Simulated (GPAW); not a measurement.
# A Rh chain with a Zn atom bridging one bond: transmission at several levels, part 2 of 2

Aim: T(E), conductance and thermopower of a Rh chain with a Zn atom bridging one bond, and what cheaper settings cost in accuracy.

GPAW 26.7.0; GPAW LCAO, PAW setups; Landauer transmission from Green's functions with principal layers (ASE), zero bias.

So far, transmission at the Fermi level (one spin): step 2 (double-zeta polarised basis, PBE, GPAW) 3.38; step 3 (basis szp(dzp), PBE, GPAW) 3.39; step 4 (basis sz(dzp), PBE, GPAW) 3.40; step 5 (RPBE) 3.38.

## (8) K-points along the lead 40: lead_nz = 40

The lead's own mesh along the current sets its density and potential; where the lead is aligned to the junction's end layer, a rigid shift drops out.

This step: GPAW LCAO, PAW setups; Landauer transmission from Green's functions with principal layers (ASE), zero bias (GPAW 26.7.0).

run.py reads:

```python
import json
import numpy as np
from ase import Atoms
from ase.transport.calculators import TransportCalculator
from gpaw import GPAW, FermiDirac
from gpaw.lcao.tools import get_lcao_hamiltonian
from scipy.linalg import eigh

# The junction with lead layers at both ends, along the third cell vector
device = Atoms(
    ['Rh', 'Rh', 'Rh', 'Rh', 'Rh', 'Rh', 'Rh', 'Zn', 'Rh', 'Rh', 'Rh', 'Rh', 'Rh', 'Rh', 'Rh'],
    positions=[
        [4.50000, 4.50000, 1.15000],
        [4.50000, 4.50000, 3.45000],
        [4.50000, 4.50000, 5.75000],
        [4.50000, 4.50000, 8.05000],
        [4.50000, 4.50000, 10.35000],
        [4.50000, 4.50000, 12.65000],
        [4.50000, 4.50000, 14.95000],
        [6.54093, 4.50000, 16.20000],
        [4.50000, 4.50000, 17.45000],
        [4.50000, 4.50000, 19.75000],
        [4.50000, 4.50000, 22.05000],
        [4.50000, 4.50000, 24.35000],
        [4.50000, 4.50000, 26.65000],
        [4.50000, 4.50000, 28.95000],
        [4.50000, 4.50000, 31.25000]],
    cell=[[9.0, 0.0, 0.0], [0.0, 9.0, 0.0], [0.0, 0.0, 32.4]],
    pbc=True)

# One principal layer of the lead: the first 5 atoms of the device
lead = Atoms(
    ['Rh', 'Rh', 'Rh', 'Rh', 'Rh'],
    positions=[
        [4.50000, 4.50000, 1.15000],
        [4.50000, 4.50000, 3.45000],
        [4.50000, 4.50000, 5.75000],
        [4.50000, 4.50000, 8.05000],
        [4.50000, 4.50000, 10.35000]],
    cell=[[9.0, 0.0, 0.0], [0.0, 9.0, 0.0], [0.0, 0.0, 11.5]],
    pbc=True)

settings = dict(mode='lcao', basis='dzp', xc='PBE', h=0.2,
                occupations=FermiDirac(0.1), maxiter=250,
                mixer=dict(beta=0.1, nmaxold=8, weight=100.0),
                convergence=dict(density=0.0001))
energies = np.arange(-3, 3 + 1e-9, 0.075)
eta = 0.0001
n1, n2 = 1, 1
# k and -k transmit alike, so half of the mesh across the current serves
mesh = [(i, j) for i in range(n1) for j in range(n2) if (i, j) <= (-i % n1, -j % n2)]
weights = np.array([1 if (i, j) == (-i % n1, -j % n2) else 2 for i, j in mesh]) / (n1 * n2)

# [... helper functions left out ...]
fermi_lead = ground_state(lead, (1, 1, 40), 'lead.txt')
fermi_device = ground_state(device, (1, 1, 3), 'device.txt')
# [... loop over the mesh left out, but for ...]
        # Shift the lead onto the potential of the device's first layer
        shift = ((H[:, 0, 0] - H0[:, 0, 0]) / S0[0, 0]).real.mean()
# [...]
kT = 8.617333e-5 * 300
bias = [0.1, 0.2, 0.5, 1.0, 1.5, 2.0]
# [... integrals and printing left out ...]
```

Command:

```sh
OMP_NUM_THREADS=1 OPENBLAS_NUM_THREADS=1 python run.py
```

What it wrote:

```text
basis functions: device 399, principal layer 135
Fermi level: lead -3.7286 eV, device -3.5576 eV; lead shifted by -0.0006 eV
largest coupling past the next layer 2.07e-04 eV, largest misfit of the first layer 0.064 eV
  E-E_F (eV)   T (one spin)  [channel counts left out]
    -3.000    1.5042e+00
    -2.925    1.5492e+00
    -2.850    1.5979e+00
    -2.775    1.6508e+00
    -2.700    1.7089e+00
    -2.625    1.7718e+00
    -2.550    1.8380e+00
    -2.475    1.9070e+00
    -2.400    1.9740e+00
    -2.325    2.0398e+00
    -2.250    2.1042e+00
    -2.175    2.1672e+00
    -2.100    2.2291e+00
    -2.025    2.2896e+00
    -1.950    2.3482e+00
    -1.875    2.4039e+00
[...]
2.475    9.9725e-01
     2.550    9.9672e-01
     2.625    9.9600e-01
     2.700    9.9474e-01
     2.775    9.9142e-01
     2.850    9.7118e-01
     2.925    4.7899e-01
     3.000    2.0593e+00
conductance at 300 K: 3.4707 G0 a cell; thermopower 5.989 uV/K
current from the zero-bias T(E) at 0.1 V: 27.039 uA
current from the zero-bias T(E) at 0.2 V: 54.752 uA
current from the zero-bias T(E) at 0.5 V: 142.42 uA
current from the zero-bias T(E) at 1.0 V: 291.91 uA
current from the zero-bias T(E) at 1.5 V: 438.49 uA
current from the zero-bias T(E) at 2.0 V: 566.41 uA
```

Wall time 3.9 min (1 thread of Intel Xeon 6975P-C (Granite Rapids), shared host); peak memory 1.4 GiB.

This step gave:

```
conductance                                    : 3.471 G₀
largest coupling past the next principal layer : 2.07e-4 eV
largest misfit of the first principal layer    : 0.06424 eV
shift that aligns the lead                     : -5.58e-4 eV
transmission at the Fermi level (one spin)     : 3.377
```

One spin. Transmission, zone mean against energy, zero at the Fermi level:

| energy (eV) | transmission, zone mean |
| --- | --- |
| -3.000 | 1.50 |
| -2.475 | 1.91 |
| -2.025 | 2.29 |
| -1.500 | 2.61 |
| -0.975 | 3.54 |
| -0.825 | 4.96 |
| -0.525 | 4.80 |
| 0.000 | 3.38 |
| 0.525 | 2.91 |
| 0.975 | 1.87 |
| 1.500 | 0.991 |
| 2.025 | 0.999 |
| 2.475 | 0.997 |
| 3.000 | 2.06 |

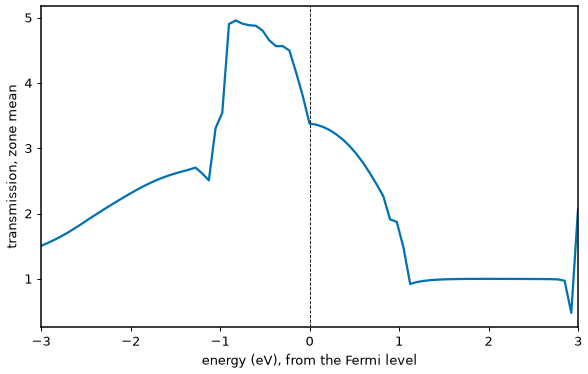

Transmission, zone mean against energy.

Not self-consistent under bias; the bias window is split evenly. Current through one cell, from the zero-bias transmission against bias:

| bias (V) | current through one cell, from the zero-bias transmission (mA) |
| --- | --- |
| 0.100 | 0.0270 |
| 0.200 | 0.0548 |
| 0.500 | 0.142 |
| 1.000 | 0.292 |
| 1.500 | 0.438 |
| 2.000 | 0.566 |

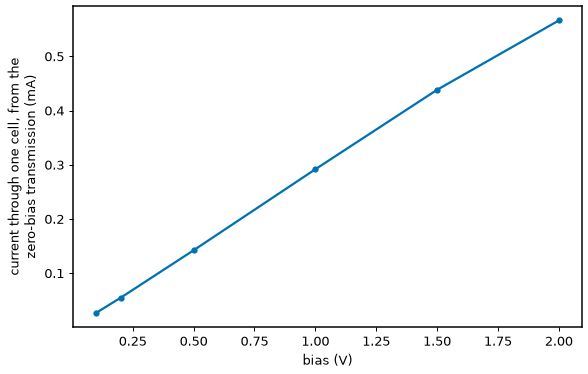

Current through one cell, from the zero-bias transmission against bias.

The transmission of the three most open eigenchannels by energy, zero at the Fermi level:

| energy (eV) | channel 1 | channel 2 | channel 3 |
| --- | --- | --- | --- |
| -3.000 | 0.901 | 0.598 | 0.00501 |
| -2.475 | 0.917 | 0.790 | 0.200 |
| -2.025 | 0.928 | 0.850 | 0.512 |
| -1.500 | 0.928 | 0.924 | 0.763 |
| -0.975 | 0.917 | 0.903 | 0.862 |
| -0.525 | 0.958 | 0.953 | 0.881 |
| 0.000 | 0.974 | 0.974 | 0.848 |
| 0.525 | 0.957 | 0.950 | 0.633 |
| 0.975 | 0.916 | 0.766 | 0.191 |
| 1.500 | 0.991 | 3.0e-5 | 1.8e-10 |
| 2.025 | 0.999 | 3.2e-5 | 1.8e-10 |
| 2.475 | 0.997 | 3.4e-5 | 2.1e-10 |
| 3.000 | 0.992 | 0.949 | 0.118 |

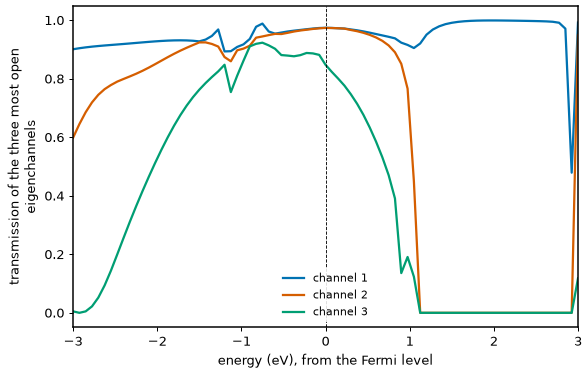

Transmission of the three most open eigenchannels, plotted against energy.

The conductance equals that of the dzp run to 0.2 %.

## (9) Density threshold 0.01

The Hamiltonian is taken from the last density. The density threshold is one of the tests that end the cycle; the energy must settle too, so a loose value may not be the test that decides.

Changes to run.py since step 8:

```diff
@@ -45,3 +45,3 @@
                 mixer=dict(beta=0.1, nmaxold=8, weight=100.0),
-                convergence=dict(density=0.0001))
+                convergence=dict(density=0.01))
 energies = np.arange(-3, 3 + 1e-9, 0.075)
@@ -54,3 +54,3 @@
 # [... helper functions left out ...]
-fermi_lead = ground_state(lead, (1, 1, 40), 'lead.txt')
+fermi_lead = ground_state(lead, (1, 1, 10), 'lead.txt')
 fermi_device = ground_state(device, (1, 1, 3), 'device.txt')
```

What it wrote:

```text
basis functions: device 399, principal layer 135
Fermi level: lead -3.7247 eV, device -3.5676 eV; lead shifted by 0.0041 eV
largest coupling past the next layer 2.07e-04 eV, largest misfit of the first layer 0.134 eV
  E-E_F (eV)   T (one spin)  [channel counts left out]
    -3.000    1.4698e+00
    -2.925    1.5131e+00
    -2.850    1.5672e+00
    -2.775    1.6304e+00
    -2.700    1.7012e+00
    -2.625    1.7794e+00
    -2.550    1.8735e+00
    -2.475    1.8976e+00
    -2.400    1.9931e+00
    -2.325    2.0668e+00
    -2.250    2.1330e+00
    -2.175    2.1940e+00
    -2.100    2.2512e+00
    -2.025    2.3057e+00
    -1.950    2.3573e+00
    -1.875    2.4055e+00
[...]
2.475    9.9742e-01
     2.550    9.9695e-01
     2.625    9.9630e-01
     2.700    9.9516e-01
     2.775    9.9226e-01
     2.850    9.7578e-01
     2.925    2.8225e-01
     3.000    2.0646e+00
conductance at 300 K: 3.4374 G0 a cell; thermopower 5.418 uV/K
current from the zero-bias T(E) at 0.1 V: 26.779 uA
current from the zero-bias T(E) at 0.2 V: 54.325 uA
current from the zero-bias T(E) at 0.5 V: 142.53 uA
current from the zero-bias T(E) at 1.0 V: 293.97 uA
current from the zero-bias T(E) at 1.5 V: 441.77 uA
current from the zero-bias T(E) at 2.0 V: 569.5 uA
```

The job ended after 2.1 min (1 thread; peak memory 1.4 GiB).

The run finished with changed settings (conv = 0.01); it serves as a test.

Side by side:

| quantity | this run | sound run | difference |
| --- | --- | --- | --- |
| conductance (G₀) | 3.4374 | 3.4699 | -0.0326 |
| largest coupling past the next principal layer (eV) | 2.072e-4 | 2.072e-4 | 1.2e-8 |
| largest misfit of the first principal layer (eV) | 0.13411 | 0.065720 | 0.0684 |
| shift that aligns the lead (eV) | 0.0040604 | -3.690e-4 | 0.00443 |
| transmission at the Fermi level (one spin) | 3.3589 | 3.3773 | -0.0184 |

The two runs differ clearly in the largest misfit of the first principal layer: 0.134 eV against 0.0657 eV.

## (10) Summary of results

| Property | Result |
| --- | --- |
| conductance | 3.47 G₀ |
| transmission at the Fermi level, mean of the spins | 3.38 |

What this shows: In the dzp basis the junction conducts 3.47 G₀ at 300 K, with T = 3.38 a spin at the Fermi level; the sz basis reaches that conductance within 10 %. At the Fermi level the three most open eigenchannels pass 0.97, 0.97 and 0.85. Measured against the first run (dzp), the nearest curve is that of szp (r.m.s. 0.056) and the farthest that of sz (0.17). Over the compared runs wall time goes from 89 s (sz) to 172 s (dzp), on a shared host. The geometry was built from estimated bond lengths and not relaxed, so the numbers describe this model structure. The run had no spin polarisation, so a magnetic state, which chains and small molecules with open shells often have, wasn't tested. An evenly spaced straight chain is an idealisation: free chains tend to dimerise, zigzag or, where a band edge lies near the Fermi level, turn magnetic. The currents use the zero-bias T(E) throughout, which holds only while the bias is small against the distance to the nearest feature. The thermopower isn't quoted: it samples T(E) farther from the Fermi level than the conductance does, and the energy grid wasn't tested for it.

[Logs are printed without paths, hosts, clocks, repeated set-up lines and the standing remarks that a program may print on its own settings, such as how far it seeks lower states.]

[Hosts, paths, dates, database ids (printed as entryN), source tags and the programs' standing remarks are cut or masked in the printed files.]
